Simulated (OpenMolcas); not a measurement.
CH5FOSn (charge +1): excited-state calculation (part 1 of 2)

- system: CH5FOSn, charge +1, multiplicity 2
- method: MC-PDFT (ftLSDA)/ANO-RCC-VDZ, DKH2 (OpenMolcas 26.06)

The geometry is that of the parent species in another charge or spin state. The geometry comes from this level: PBE0-D4/def2-TZVP.

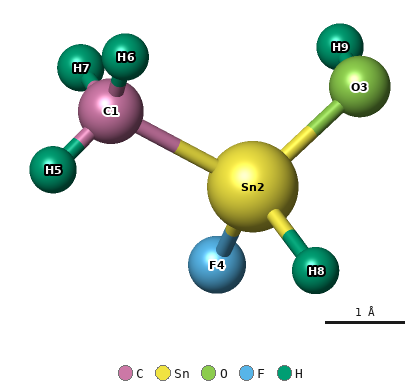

*The input geometry (ball-and-stick view, seen at a tilt; atoms are numbered from 1 in the order of the input). Sticks mark near contacts.*

Key numbers:

```csv
quantity,value
outcome,converged
total energy,−6385.824196 hartree
basis functions,68
hardware,"1 thread of Intel Xeon @ 2.50GHz (Skylake/Cascade Lake), 160 GiB of memory available, shared host"
wall time,24 s
peak memory,0.46 GiB
```

Input:
```
* CH5FOSn MC-PDFT
&GATEWAY
COORD
9
angstrom
C       -0.348000       1.320900      -0.172600
Sn      -0.271200      -0.757400       0.237600
O        1.527400      -1.346400       0.725000
F       -0.613200      -1.596000      -1.464600
H       -1.361700       1.603400      -0.455800
H       -0.043600       1.885400       0.708500
H        0.329800       1.539100      -0.997600
H       -1.308700      -1.477000       1.371800
H        2.177700      -1.218400       0.030600
BASIS = ANO-RCC-VDZ
GROUP = NoSym
&SEWARD
GRIDINPUT
Grid=UltraFine
End of Grid
&RASSCF
FILEORB = $CurrDir/step2.RasOrb
SPIN = 2
NACTEL = 1 0 0
INACTIVE = 38
RAS2 = 2
CIROOT = 2 2 1
ORBLISTING = Nothing
ORBAPPEAR = Compact
&MCPDFT
KSDFT = FT:LSDA
```

Launched with:
```bash
export MOLCAS_MEM=1860
pymolcas step12.input > step12.log
```

The program's output:
```
--- Start Module: gateway ---

                                              &GATEWAY

                       available to each process: 1.9 GB of memory, 1 thread

++    Symmetry information:
      ---------------------

                    Character Table for C1

                             E
                    a        1  x, y, xy, Rz, z, xz, Ry, yz, Rx, I
--

++    Basis set information:
      ----------------------

      Basis set label: C.ANO-RCC...3S2P.

      Electronic valence basis set:
      ------------------
      Associated Effective Charge   6.000000 au
      Associated Actual Charge      6.000000 au
      Nuclear Model: Point charge

      Shell  nPrim  nBasis  Cartesian Spherical Contaminant
         s      14       3        X
         p       9       2        X

      Basis set label: SN.ANO-RCC...6S5P2D.

      Electronic valence basis set:
      ------------------
      Associated Effective Charge  50.000000 au
      Associated Actual Charge     50.000000 au
      Nuclear Model: Point charge

      Shell  nPrim  nBasis  Cartesian Spherical Contaminant
         s      22       6        X
         p      19       5        X
         d      13       2                 X

      Basis set label: O.ANO-RCC...3S2P.

      Electronic valence basis set:
      ------------------
      Associated Effective Charge   8.000000 au
      Associated Actual Charge      8.000000 au
      Nuclear Model: Point charge

      Shell  nPrim  nBasis  Cartesian Spherical Contaminant
         s      14       3        X
         p       9       2        X

      Basis set label: F.ANO-RCC...3S2P.

      Electronic valence basis set:
      ------------------
      Associated Effective Charge   9.000000 au
      Associated Actual Charge      9.000000 au
      Nuclear Model: Point charge

      Shell  nPrim  nBasis  Cartesian Spherical Contaminant
         s      14       3        X
         p       9       2        X

      Basis set label: H.ANO-RCC...2S.

      Electronic valence basis set:
      ------------------
      Associated Effective Charge   1.000000 au
      Associated Actual Charge      1.000000 au
      Nuclear Model: Point charge

      Shell  nPrim  nBasis  Cartesian Spherical Contaminant
         s       8       2        X
--

++    Molecular structure info:
      -------------------------

                    ************************************************
                    **** Cartesian Coordinates / bohr, angstrom ****
                    ************************************************

     Center  Label                x              y              z                     x              y              z
        1      C1              -0.657625       2.496139      -0.326167             -0.348000       1.320900      -0.172600
        2      SN2             -0.512494      -1.431279       0.448999             -0.271200      -0.757400       0.237600
        3      O3               2.886368      -2.544327       1.370051              1.527400      -1.346400       0.725000
        4      F4              -1.158780      -3.016003      -2.767693             -0.613200      -1.596000      -1.464600
        5      H5              -2.573240       3.029987      -0.861337             -1.361700       1.603400      -0.455800
        6      H6              -0.082392       3.562890       1.338871             -0.043600       1.885400       0.708500
        7      H7               0.623232       2.908477      -1.885191              0.329800       1.539100      -0.997600
        8      H8              -2.473085      -2.791125       2.592326             -1.308700      -1.477000       1.371800
        9      H9               4.115257      -2.302442       0.057826              2.177700      -1.218400       0.030600

                    ***************************************
                    *    InterNuclear Distances / bohr    *
                    ***************************************

               1 C1            2 SN2           3 O3            4 F4            5 H5            6 H6
    1 C1       0.000000
    2 SN2      4.005815        0.000000
    3 O3       6.390879        3.693166        0.000000
    4 F4       6.049456        3.643644        5.805741        0.000000
    5 H5       2.059365        5.085916        8.115380        6.495297        0.000000
    6 H6       2.059417        5.091029        6.790626        7.829707        3.365891        0.000000
    7 H7       2.059411        5.056856        6.741770        6.249307        3.358641        3.364630
    8 H8       6.306240        3.207328        5.502599        5.523384        6.769281        6.903627
    9 H9       6.778955        4.725253        1.814005        6.025627        8.603235        7.325534

               7 H7            8 H8            9 H9
    7 H7       0.000000
    8 H8       7.881675        0.000000
    9 H9       6.566828        7.075927        0.000000

                    *******************************************
                    *    InterNuclear Distances / angstrom    *
                    *******************************************

               1 C1            2 SN2           3 O3            4 F4            5 H5            6 H6
    1 C1       0.000000
    2 SN2      2.119786        0.000000
    3 O3       3.381908        1.954339        0.000000
    4 F4       3.201234        1.928134        3.072266        0.000000
    5 H5       1.089769        2.691351        4.294474        3.437163        0.000000
    6 H6       1.089797        2.694056        3.593445        4.143302        1.781153        0.000000
    7 H7       1.089793        2.675973        3.567591        3.306991        1.777317        1.780485
    8 H8       3.337119        1.697245        2.911850        2.922849        3.582149        3.653242
    9 H9       3.587268        2.500496        0.959930        3.188625        4.552636        3.876506

               7 H7            8 H8            9 H9
    7 H7       0.000000
    8 H8       4.170803        0.000000
    9 H9       3.475016        3.744419        0.000000

                    **************************************
                    *    Valence Bond Angles / degree    *
                    **************************************
                          Atom centers                 Phi
                      5 H5       1 C1       6 H6       109.61
                      5 H5       1 C1       7 H7       109.26
                      6 H6       1 C1       7 H7       109.55
--

            Nuclear Potential Energy            419.99883556 au

--- Stop Module: gateway /rc=_RC_ALL_IS_WELL_ ---

--- Start Module: seward ---

                                              &SEWARD

                       available to each process: 1.9 GB of memory, 1 thread

               SEWARD will generate:
                  Multipole Moment integrals up to order  2
                  Kinetic Energy integrals
                  Nuclear Attraction integrals (point charge)
                  One-Electron Hamiltonian integrals
                  Velocity integrals
                  Relativistic Douglas-Kroll-Hess integrals:
                    - Parametrization         : EXP
                    - DKH order of Hamiltonian: 2
                    - DKH order of Properties : 0
                         - multipole moment operators
                         - electric potential operators
                         - contact operators
                  Orbital angular momentum around ( -0.2651  -1.3680   0.1193 )
                  Velocity quadrupole around ( -0.2651  -1.3680   0.1193 )
                  Atomic mean-field integrals
                  Two-Electron Repulsion integrals

                   Integrals are discarded if absolute value <: 1.00E-14
                   Integral cutoff threshold is set to       <: 1.00E-16

            Nuclear Potential Energy            419.99883556 au

      Basis set specifications :
      Symmetry species         a
      Basis functions           68

--- Stop Module: seward /rc=_RC_ALL_IS_WELL_ ---
--- Module seward spent 12 seconds ---

--- Start Module: rasscf ---

                                              &RASSCF

                       available to each process: 1.9 GB of memory, 1 thread

      Header of the ONEINT file:
      --------------------------

      OrdInt status: non-squared

      Cartesian coordinates in angstrom:
      -----------------------------------------------------
      No.  Label        X            Y            Z
      -----------------------------------------------------
       1   C1        -0.34800000   1.32090000  -0.17260000
       2   SN2       -0.27120000  -0.75740000   0.23760000
       3   O3         1.52740000  -1.34640000   0.72500000
       4   F4        -0.61320000  -1.59600000  -1.46460000
       5   H5        -1.36170000   1.60340000  -0.45580000
       6   H6        -0.04360000   1.88540000   0.70850000
       7   H7         0.32980000   1.53910000  -0.99760000
       8   H8        -1.30870000  -1.47700000   1.37180000
       9   H9         2.17770000  -1.21840000   0.03060000
      -----------------------------------------------------
      Nuclear repulsion energy =  419.99883556

++    Wave function specifications:
      -----------------------------

      Number of closed shell electrons          76
      Number of electrons in active shells       1
      Max number of holes in RAS1 space          0
      Max nr of electrons in RAS3 space          0
      Number of inactive orbitals               38
      Number of active orbitals                  2
      Number of secondary orbitals              28
      Spin quantum number                      0.5
      State symmetry                             1
--

++    Orbital specifications:
      -----------------------

      Symmetry species                           1
                                                 a
      Frozen orbitals                            0
      Inactive orbitals                         38
      Active orbitals                            2
      RAS1 orbitals                              0
      RAS2 orbitals                              2
      RAS3 orbitals                              0
      Secondary orbitals                        28
      Deleted orbitals                           0
      Number of basis functions                 68
--

++    CI expansion specifications:
      ----------------------------

      Number of CSFs                             2
      Number of determinants                     2
      Number of root(s) required                 2
      Root chosen for geometry opt.              2
      CI roots used                              1     2
      weights                                0.500 0.500
      highest root included in the CI            2
      max. size of the explicit Hamiltonian      2
--

++    Optimization specifications:
      ----------------------------

      RASSCF algorithm: Conventional
      Maximum number of macro iterations       200
      Maximum number of SX iterations          100
      Threshold for RASSCF energy            1.000E-08
      Threshold for max MO rotation          1.000E-01
      Threshold for max BLB element          1.000E-04
      Level shift parameter                  5.000E-01
      Make Quasi-Newton update
--

      The MO-coefficients are taken from the file:
      step2.RasOrb
      Title: RASSCF average (pseudo-natural) orbitals

      Total molecular charge    1.00

      ************************************************************************************************************************
      *                                            Wave function control section                                             *
      ************************************************************************************************************************

                                         RASSCF iterations: Energy and convergence statistics
                                         ----------------------------------------------------

          iter iter root      energy       change     param      element    value   shift minimum  type update hh:mm:ss
 Nr of preliminary CI iterations:   1
      Total energies have been shifted. Add                -6000.00 au
        1   1    9    0  -387.06376290    0.00E+00   9.47E-02   38  39 1  6.74E-02*  0.21   0.00    SX    NO    0:00:00
        2   1    8    0  -387.09156348   -2.78E-02*  5.61E-02   23  67 1 -6.65E-02*  0.26   0.00    SX    NO    0:00:00
        3   1    8    0  -387.10119431   -9.63E-03*  5.00E-02   23  67 1  3.61E-02*  0.20   0.00    SX    NO    0:00:00
        4   1    7    0  -387.10409161   -2.90E-03*  3.00E-02   23  67 1 -3.02E-02*  0.25   0.00    SX    NO    0:00:00
        5   1    8    0  -387.10644591   -2.35E-03*  1.51E-02   23  67 1  2.11E-02*  0.22   0.61    QN   YES    0:00:00
        6   1    7    0  -387.10848732   -2.04E-03* -8.04E-03   38  39 1  5.07E-03*  0.24   1.13    QN   YES    0:00:00
        7   1    7    0  -387.10883852   -3.51E-04*  3.42E-02   34  40 1  3.21E-03*  0.24   2.50    QN   YES    0:00:00
        8   1    7    0  -387.10977206   -9.34E-04*  2.46E-02   36  40 1 -4.98E-03*  0.25   1.58    QN   YES    0:00:00
        9   1    7    0  -387.11020063   -4.29E-04*  1.89E-02   36  40 1 -4.60E-03*  0.25   1.73    QN   YES    0:00:00
       10   1    7    0  -387.11053206   -3.31E-04*  1.58E-02   36  40 1 -3.18E-03*  0.25   1.84    QN   YES    0:00:00
       11   1    7    0  -387.11080929   -2.77E-04*  1.18E-02   38  40 1  2.32E-03*  0.25   1.74    QN   YES    0:00:00
       12   1    7    0  -387.11097467   -1.65E-04* -9.11E-03   38  39 1  2.10E-03*  0.25   1.61    QN   YES    0:00:00
       13   1    6    0  -387.11104852   -7.39E-05*  6.18E-03   38  39 1  1.69E-03*  0.25   1.58    QN   YES    0:00:00
       14   1    6    0  -387.11108038   -3.19E-05*  2.37E-03   38  47 1 -9.66E-04*  0.25   1.49    QN   YES    0:00:00
       15   1    6    0  -387.11109022   -9.83E-06*  5.83E-04   38  40 1 -4.00E-04*  0.25   1.31    QN   YES    0:00:00
       16   1    5    0  -387.11109201   -1.79E-06* -5.50E-04   38  40 1 -2.16E-04*  0.25   1.33    QN   YES    0:00:00
       17   1    5    0  -387.11109257   -5.61E-07*  5.68E-04   38  39 1 -1.63E-04*  0.25   1.61    QN   YES    0:00:00
       18   1    5    0  -387.11109297   -4.05E-07* -4.32E-04   38  42 1 -1.08E-04*  0.25   1.61    QN   YES    0:00:00
       19   1    5    0  -387.11109323   -2.57E-07* -3.13E-04   38  42 1 -7.31E-05   0.25   1.56    QN   YES    0:00:00
       20   1    5    0  -387.11109337   -1.40E-07* -2.70E-04   37  39 1  4.34E-05   0.25   1.63    QN   YES    0:00:00
       21   1    5    0  -387.11109346   -8.82E-08* -2.75E-04   38  47 1 -4.02E-05   0.25   1.70    QN   YES    0:00:00
       22   1    5    0  -387.11109352   -5.89E-08* -2.50E-04   38  42 1  3.87E-05   0.25   1.59    QN   YES    0:00:00
       23   1    4    0  -387.11109354   -2.93E-08* -1.50E-04   38  42 1  2.47E-05   0.25   1.48    QN   YES    0:00:00
       24   1    4    0  -387.11109356   -1.08E-08* -6.29E-05   37  39 1 -1.10E-05   0.25   1.45    QN   YES    0:00:00
       25   1    4    0  -387.11109356   -3.75E-09  -4.79E-05   38  47 1  7.71E-06   0.25   1.51    QN   YES    0:00:00
      Convergence after 25 iterations
       26   1    4    0  -387.11109356   -1.59E-09  -4.79E-05   38  42 1 -5.94E-06   0.25   1.51    QN   YES    0:00:00

      ************************************************************************************************************************
                                                      Wave function printout:
                       occupation of active orbitals, and spin coupling of open shells (u,d: Spin up or down)
      ************************************************************************************************************************

      Note: transformation to natural orbitals
      has been made, which may change the order of the CSFs.

      printout of CI-coefficients larger than  0.05 for root  1
      energy=   -6387.287862
      conf/sym  11     Coeff  Weight
             1  u0   0.68863 0.47421
             2  0u   0.72512 0.52579

      printout of CI-coefficients larger than  0.05 for root  2
      energy=   -6386.934325
      conf/sym  11     Coeff  Weight
             1  u0   0.72512 0.52579
             2  0u  -0.68863 0.47421

      Natural orbitals and occupation numbers for root  1
      sym 1:  -0.000000   1.000000

      Natural orbitals and occupation numbers for root  2
      sym 1:   1.000000  -0.000000
```
